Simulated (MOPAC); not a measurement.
**CF (SMILES [C]F) at PM6-D3**

What is the adiabatic ionisation energy of CF at PM6-D3? 

The calculation is run with MOPAC 23.2.5.

11 further runs of the same task are left out: 11 set aside as unsound or not needed.

### 1 The system as given

CF: 2 atoms, total charge 0, spin state doublet. SMILES: `[C]F`. All atoms were displaced at random from a relaxed shape. The run starts from this shape.

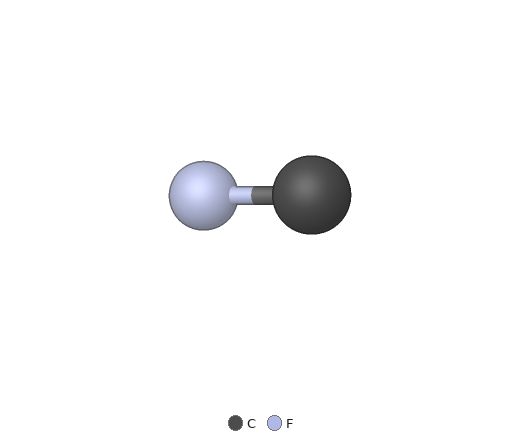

The structure, seen from a chosen angle (carbon dark grey, fluorine light blue).

### 2 A structure relaxation at PM6-D3

Contents of job.mop:

```
PM6-D3 UHF PRECISE DOUBLET DISP GRADIENTS CYCLES=300 GNORM=0.05 AUX(PRECISION=9) THREADS=1
CF charge 0

C     -0.007756 +1     0.006694 +1     0.001732 +1
F     -0.007513 +1    -0.003476 +1     1.283918 +1
```

On the command line:

```
$ mopac job.mop
```

job.out:

```text
MOPAC v23.2.5
PM6-D3 CALCULATION RESULTS

 *  PM6-D3     - CORRECT DISPERSION USING D3 METHOD
 *  DOUBLET    - SPIN STATE DEFINED AS A DOUBLET
 *  UHF        - UNRESTRICTED HARTREE-FOCK CALCULATION
 *  PRECISE    - TIGHTER CRITERIA TO BE USED
 *  THREADS=1  - MULTI-THREADING NOT USED
 *  CYCLES=    - DO A MAXIMUM OF 300 STEPS
 *  GNORM      - EXIT WHEN GRADIENT NORM DROPS BELOW 0.050
 *  AUX        - OUTPUT AUXILIARY INFORMATION
 *  GRADIENTS  - ALL GRADIENTS TO BE PRINTED
 *  DISP       - PRINT DISPERSION AND HYDROGEN BOND ENERGIES
PM6-D3 UHF PRECISE DOUBLET DISP GRADIENTS CYCLES=300 GNORM=0.05 AUX(PRECISION=9) THREADS=1
 CF charge 0

   ATOM   CHEMICAL          X               Y               Z
  NUMBER   SYMBOL      (ANGSTROMS)     (ANGSTROMS)     (ANGSTROMS)

     1       C         -0.00775600  *   0.00669400  *   0.00173200  *
     2       F         -0.00751300  *  -0.00347600  *   1.28391800  *

          CARTESIAN COORDINATES

    NO.       ATOM           X           Y           Z

     1         C         -0.0078      0.0067      0.0017
     2         F         -0.0075     -0.0035      1.2839

           Empirical Formula: C F  =     2 atoms

      MOLECULAR POINT GROUP   :   C*v

 DOUBLET STATE CALCULATION

          UHF CALCULATION, NO. OF ALPHA ELECTRONS =    6
                           NO. OF BETA  ELECTRONS =    5

          Geometry optimization using EF

          DIAGONAL MATRIX USED AS START HESSIAN

 CYCLE:     1 TIME:   0.008 TIME LEFT:  2.00D  GRAD.:    39.279 HEAT:  48.44373
 CYCLE:     2 TIME:   0.000 TIME LEFT:  2.00D  GRAD.:    13.456 HEAT:  48.10326
 CYCLE:     3 TIME:   0.000 TIME LEFT:  2.00D  GRAD.:     1.121 HEAT:  48.06501
 CYCLE:     4 TIME:   0.000 TIME LEFT:  2.00D  GRAD.:     0.012 HEAT:  48.06474

     GRADIENT =  0.01153 IS LESS THAN CUTOFF =  0.05000

 -------------------------------------------------------------------------------
 PM6-D3 UHF PRECISE DOUBLET DISP GRADIENTS CYCLES=300 GNORM=0.05 AUX(PRECISION=9) THREADS=1
 CF charge 0

     GEOMETRY OPTIMISED USING EIGENVECTOR FOLLOWING (EF).
     SCF FIELD WAS ACHIEVED

                              PM6-D3 CALCULATION

          FINAL HEAT OF FORMATION =         48.06474 KCAL/MOL =     201.10288 KJ/MOL

          TOTAL ENERGY            =     -13594.29646 KCAL/MOL = ELECTRONIC ENERGY + CORE-CORE REPULSION
          ENERGY OF ATOMS         =      13642.36190 KCAL/MOL
                              SUM =         48.06544 KCAL/MOL
          DISPERSION ENERGY       =         -0.00070 KCAL/MOL
                              SUM =         48.06474 KCAL/MOL = FINAL HEAT OF FORMATION

          TOTAL ENERGY            =       -589.50449 EV
          ELECTRONIC ENERGY       =       -838.10435 EV
          CORE-CORE REPULSION     =        248.59986 EV
          COSMO AREA              =         58.90 SQUARE ANGSTROMS
          COSMO VOLUME            =         41.24 CUBIC ANGSTROMS

          GRADIENT NORM           =          0.01153          =       0.00815 PER ATOM
          IONIZATION POTENTIAL    =          8.672351 EV
          ALPHA SOMO LUMO (EV)    =         -8.672  0.098
          BETA  SOMO LUMO (EV)    =        -12.998  0.705
          NO. OF ALPHA ELECTRONS  =          6
          NO. OF BETA  ELECTRONS  =          5
          MOLECULAR WEIGHT        =         31.0094         POINT GROUP:  C*v

          MOLECULAR DIMENSIONS (Angstroms)

            Atom       Atom       Distance
            F     2    C     1     1.25569
            F     2    C     1     0.00000
            C     1    F     2     0.00000

          SCF CALCULATIONS        =          8

          WALL-CLOCK TIME         =      0.023 SECONDS
          COMPUTATION TIME        =      0.012 SECONDS

       FINAL  POINT  AND  DERIVATIVES

   PARAMETER     ATOM    TYPE            VALUE        GRADIENT
      1          1  C    CARTESIAN X    -0.007754     -0.000002  KCAL/ANGSTROM
      2          1  C    CARTESIAN Y     0.006606      0.000076  KCAL/ANGSTROM
      3          1  C    CARTESIAN Z     0.015002     -0.008150  KCAL/ANGSTROM
      4          2  F    CARTESIAN X    -0.007515      0.000002  KCAL/ANGSTROM
      5          2  F    CARTESIAN Y    -0.003388     -0.000076  KCAL/ANGSTROM
      6          2  F    CARTESIAN Z     1.270648      0.008150  KCAL/ANGSTROM

   ATOM   CHEMICAL          X               Y               Z
  NUMBER   SYMBOL      (ANGSTROMS)     (ANGSTROMS)     (ANGSTROMS)

     1       C         -0.00775435  *   0.00660604  *   0.01500177  *
     2       F         -0.00751465  *  -0.00338804  *   1.27064823  *

                             CARTESIAN COORDINATES

   1    C       -0.007754347     0.006606044     0.015001774
   2    F       -0.007514653    -0.003388044     1.270648226

           Empirical Formula: C F  =     2 atoms

      MOLECULAR POINT GROUP   :   C*v

          ALPHA EIGENVALUES
 -42.60919 -21.26144 -17.53659 -17.02890 -13.50084  -8.67235   0.09816   3.95314

           BETA EIGENVALUES
 -42.55138 -20.94111 -17.29391 -17.03545 -12.99801   0.70479   1.82719   4.41788

              NET ATOMIC CHARGES AND DIPOLE CONTRIBUTIONS

  ATOM NO.   TYPE          CHARGE      No. of ELECS.   s-Pop       p-Pop
    1          C           0.213629        3.7864     1.86488     1.92149
    2          F          -0.213629        7.2136     1.95275     5.26087
 DIPOLE           X         Y         Z       TOTAL
 POINT-CHG.    -0.000     0.010    -1.288     1.288
 HYBRID         0.000    -0.011     1.396     1.396
 SUM            0.000    -0.001     0.108     0.108

          ATOMIC ORBITAL ELECTRON POPULATIONS

     Atom    s        px        py        pz
    1  C   1.86488   1.04962   0.14139   0.73049
    2  F   1.95275   1.95038   1.85862   1.45187

                    (SZ)    =    0.500000
                    (S**2)  =    0.751031

          ATOMIC ORBITAL SPIN POPULATIONS

    Atom   Total    s     px     py     pz
         Atomic
    1  C  0.9820 -0.001  0.950  0.010  0.023
    2  F  0.0180  0.000  0.050 -0.010 -0.022

 *                    *
 * JOB ENDED NORMALLY *
 *                    *

 TOTAL JOB TIME:             0.02 SECONDS

 == MOPAC DONE ==
```

Wall time 0.04 s (1 thread of AMD EPYC 9R45 (Zen 5), shared host).

Steps, from the record of the run:

```csv
step,energy from the first frame kept (eV),largest force (eV/Å)
0,0.0000,1.2044
1,-0.0148,0.4126
2,-0.0164,0.0344
3,-0.0164,0.0004
```

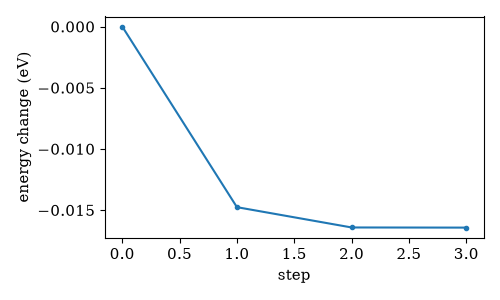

Energy along the run.

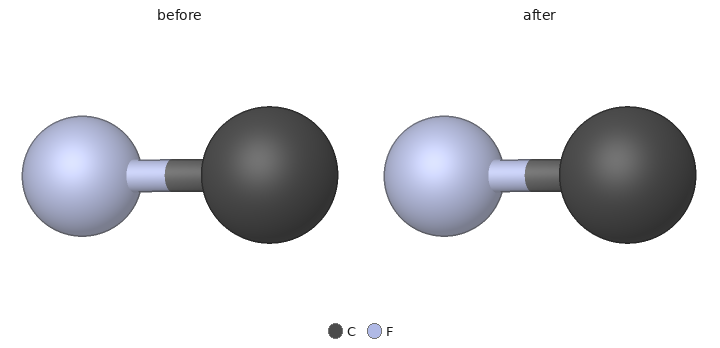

Before and after, at one scale.

After the run. Bond lengths: C1–F2 1.256 Å.

### 3 The singlet cation: a geometry optimisation at PM6-D3

Contents of run.mop:

```
PM6-D3 DISP CHARGE=1 GNORM=0.05 SINGLET CYCLES=300 AUX(PRECISION=6) T=10M THREADS=1
PM6-D3 optimise

C -0.007754 1 0.006606 1 0.015002 1
F -0.007515 1 -0.003388 1 1.270648 1
```

On the command line:

```
$ mopac run.mop
```

run.out:

```text
MOPAC v23.2.5
PM6-D3 CALCULATION RESULTS

 *  PM6-D3     - CORRECT DISPERSION USING D3 METHOD
 *  SINGLET    - SPIN STATE DEFINED AS A SINGLET
 *
 *
 *
 *                 CHARGE ON SYSTEM = +1
 *
 *
 *
 *  THREADS=1  - MULTI-THREADING NOT USED
 *  CYCLES=    - DO A MAXIMUM OF 300 STEPS
 *  GNORM      - EXIT WHEN GRADIENT NORM DROPS BELOW 0.050
 *  AUX        - OUTPUT AUXILIARY INFORMATION
 *  DISP       - PRINT DISPERSION AND HYDROGEN BOND ENERGIES
PM6-D3 DISP CHARGE=1 GNORM=0.05 SINGLET CYCLES=300 AUX(PRECISION=6) T=10M THREADS=1
 PM6-D3 optimise

   ATOM   CHEMICAL          X               Y               Z
  NUMBER   SYMBOL      (ANGSTROMS)     (ANGSTROMS)     (ANGSTROMS)

     1       C         -0.00775400  *   0.00660600  *   0.01500200  *
     2       F         -0.00751500  *  -0.00338800  *   1.27064800  *

          CARTESIAN COORDINATES

    NO.       ATOM           X           Y           Z

     1         C         -0.0078      0.0066      0.0150
     2         F         -0.0075     -0.0034      1.2706

           Empirical Formula: C F  =     2 atoms

      MOLECULAR POINT GROUP   :   C*v

 SINGLET STATE CALCULATION

      RHF CALCULATION, NO. OF DOUBLY OCCUPIED LEVELS = 5

          Geometry optimization using EF

          DIAGONAL MATRIX USED AS START HESSIAN

 CYCLE:     1 TIME:   0.008 TIME LEFT: 10.00M  GRAD.:    86.965 HEAT:  245.9525
 CYCLE:     2 TIME:   0.000 TIME LEFT: 10.00M  GRAD.:    43.979 HEAT:  244.6496
 CYCLE:     3 TIME:   0.000 TIME LEFT: 10.00M  GRAD.:     6.209 HEAT:  244.3405
 CYCLE:     4 TIME:   0.000 TIME LEFT: 10.00M  GRAD.:     0.363 HEAT:  244.3336
 CYCLE:     5 TIME:   0.000 TIME LEFT: 10.00M  GRAD.:     0.001 HEAT:  244.3335

     GRADIENT =  0.00145 IS LESS THAN CUTOFF =  0.05000

 -------------------------------------------------------------------------------
 PM6-D3 DISP CHARGE=1 GNORM=0.05 SINGLET CYCLES=300 AUX(PRECISION=6) T=10M THREADS=1
 PM6-D3 optimise

     GEOMETRY OPTIMISED USING EIGENVECTOR FOLLOWING (EF).
     SCF FIELD WAS ACHIEVED

                              PM6-D3 CALCULATION

          FINAL HEAT OF FORMATION =        244.33353 KCAL/MOL =    1022.29150 KJ/MOL

          TOTAL ENERGY            =     -13398.02787 KCAL/MOL = ELECTRONIC ENERGY + CORE-CORE REPULSION
          ENERGY OF ATOMS         =      13642.36190 KCAL/MOL
                              SUM =        244.33404 KCAL/MOL
          DISPERSION ENERGY       =         -0.00051 KCAL/MOL
                              SUM =        244.33353 KCAL/MOL = FINAL HEAT OF FORMATION

          TOTAL ENERGY            =       -580.99348 EV
          ELECTRONIC ENERGY       =       -836.52334 EV
          CORE-CORE REPULSION     =        255.52986 EV
          COSMO AREA              =         58.35 SQUARE ANGSTROMS
          COSMO VOLUME            =         40.75 CUBIC ANGSTROMS

          GRADIENT NORM           =          0.00145          =       0.00103 PER ATOM
          IONIZATION POTENTIAL    =         22.746066 EV
          HOMO LUMO ENERGIES (EV) =        -22.746 -8.348
          NO. OF FILLED LEVELS    =          5
          MOLECULAR WEIGHT        =         31.0094         POINT GROUP:  C*v

          MOLECULAR DIMENSIONS (Angstroms)

            Atom       Atom       Distance
            F     2    C     1     1.20560
            F     2    C     1     0.00000
            C     1    F     2     0.00000

          SCF CALCULATIONS        =          8

          WALL-CLOCK TIME         =      0.016 SECONDS
          COMPUTATION TIME        =      0.010 SECONDS

   ATOM   CHEMICAL          X               Y               Z
  NUMBER   SYMBOL      (ANGSTROMS)     (ANGSTROMS)     (ANGSTROMS)

     1       C         -0.00775088  *   0.00644367  *   0.04004252  *
     2       F         -0.00751812  *  -0.00322567  *   1.24560748  *

                             CARTESIAN COORDINATES

   1    C       -0.007750878     0.006443670     0.040042515
   2    F       -0.007518122    -0.003225670     1.245607485

           Empirical Formula: C F  =     2 atoms

      MOLECULAR POINT GROUP   :   C*v

                  EIGENVALUES
 -52.84665 -31.30164 -26.04705 -26.04705 -22.74607  -8.34796  -8.34796  -4.74949

              NET ATOMIC CHARGES AND DIPOLE CONTRIBUTIONS

  ATOM NO.   TYPE          CHARGE      No. of ELECS.   s-Pop       p-Pop
    1          C           1.048264        2.9517     1.88970     1.06203
    2          F          -0.048264        7.0483     1.94828     5.09999
 DIPOLE           X         Y         Z       TOTAL
 POINT-CHG.    -0.001     0.031    -3.827     3.827
 HYBRID         0.000    -0.010     1.250     1.250
 SUM           -0.000     0.021    -2.577     2.577

          ATOMIC ORBITAL ELECTRON POPULATIONS

     Atom    s        px        py        pz
    1  C   1.88970   0.17867   0.17870   0.70467
    2  F   1.94828   1.82133   1.82131   1.45734

 *                    *
 * JOB ENDED NORMALLY *
 *                    *

 TOTAL JOB TIME:             0.02 SECONDS

 == MOPAC DONE ==
```

Wall time 0.04 s (1 thread of AMD EPYC 9R45 (Zen 5), shared host).

Step by step:

```csv
step,energy from the first frame kept (eV),largest force (eV/Å)
0,0.0000,2.6666
1,-0.0565,1.3485
2,-0.0699,0.1904
3,-0.0702,0.0111
4,-0.0702,0.0000
```

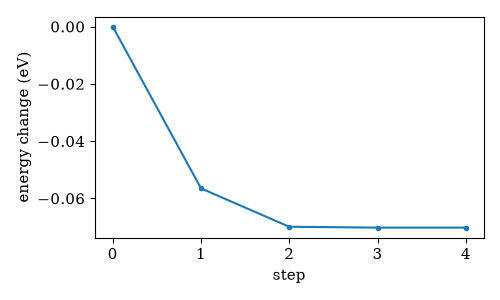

Energy along the run.

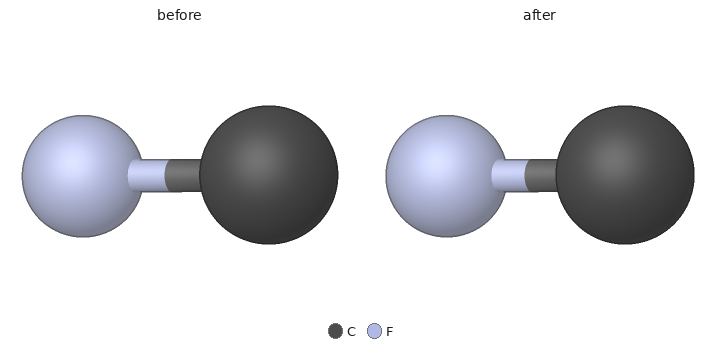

Before and after, at one scale.

After the run. Bond lengths: C1–F2 1.206 Å.

### 4 Results

At PM6-D3:

```
                                                               quantity           value
                                 run 1, PM6-D3: total energy at the end    -21.66389 Eh
                                           run 1, PM6-D3: dipole moment          0.11 D
                              run 1, PM6-D3: HOMO energy (over α and β)        -8.67 eV
                              run 1, PM6-D3: LUMO energy (over α and β)         0.10 eV
                                             run 1, PM6-D3: bond length         1.256 Å
                                       run 1, PM6-D3: dispersion energy     0.00 kJ/mol
                                       run 1, PM6-D3: heat of formation   48.1 kcal/mol
                                                    run 1, PM6-D3: ⟨S²⟩           0.751
                                singlet cation: total energy at the end    -21.35112 Eh
                                            singlet cation: HOMO energy       -22.75 eV
                                            singlet cation: LUMO energy        -8.35 eV
                                          singlet cation: HOMO–LUMO gap        14.40 eV
                                            singlet cation: bond length         1.206 Å
                                      singlet cation: dispersion energy     0.00 kJ/mol
                                      singlet cation: heat of formation  244.3 kcal/mol
adiabatic ionisation energy (to the singlet cation, no zero-point term)        8.511 eV
```

In words: The adiabatic ionisation energy (to the singlet cation, no zero-point term) is 8.51 eV (196 kcal/mol). The optimisation (run 1, PM6-D3) took 3 steps and changed the energy by -0.016 eV. The optimisation (singlet cation) took 4 steps and changed the energy by -0.070 eV.
